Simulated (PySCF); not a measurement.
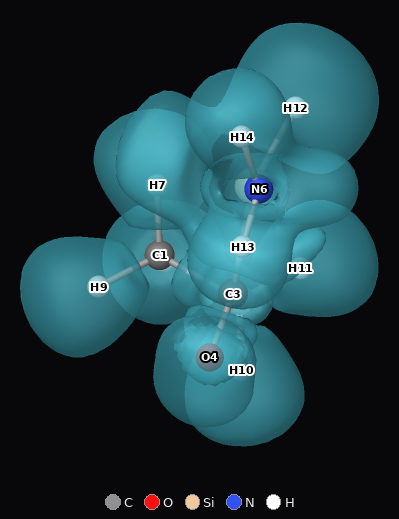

The picture shows: C3H8NOSi (doublet). Isosurface of the electron localisation function at 0.75 (cyan), seen at an oblique angle. Core shells and regions of very low density are left out.

Geometry: GFN2-xTB.

All numbers below come from UKS B3LYP, pcH-1 on C H N O Si, non-relativistic, mean-field spin-orbit, GIAO (PySCF 2.14.0, density-fitted response routines).

Input file:

```
{"job": {"kind": "epr", "basis": "pcH-1"}, "charge": 0, "multiplicity": 2}
C      1.981043     0.183750     0.702637
C      1.127069    -0.973006     0.188916
C     -0.025659    -0.461939    -0.653431
O     -0.012542    -0.517194    -1.890552
Si    -1.443753     0.384914     0.170705
N     -2.789060     0.719260    -0.833708
H      1.384932     0.851839     1.322598
H      2.812582    -0.191068     1.295480
H      2.381344     0.753999    -0.132332
H      1.735691    -1.631893    -0.433190
H      0.736814    -1.544372     1.034383
H     -1.813691     0.361435     1.571469
H     -2.673523     0.565584    -1.824171
H     -3.401924     1.498219    -0.655467
```

Command:

```sh
OMP_NUM_THREADS=1 python probes_run.py task.json out
```

Q: Where are the electrons localised?

A: The ELF exceeds this value in two regions between bonded C–C atoms (shared pairs), five regions around hydrogen nuclei, one region on O in which the atom's valence shell and bonds are merged, one joined region spread over several atoms (H, N), in which their bonds and any lone pairs are merged and one joined region spread over several atoms (H, Si), in which their bonds and any lone pairs are merged.

Values along some short contacts:
C–O (1.24 Å): the ELF peaks at about 0.85 between the atoms; a polar covalent bond. C–C (1.52 Å): the ELF peaks at about 0.95 between the atoms (a covalent bond).

Cost: the PySCF run behind this (14 atoms in its input) took 2.4 min (wall time) on one thread of Intel Xeon at 2.5 GHz, with a peak memory of 0.85 GiB. The host was shared with other jobs, which can slow a run.
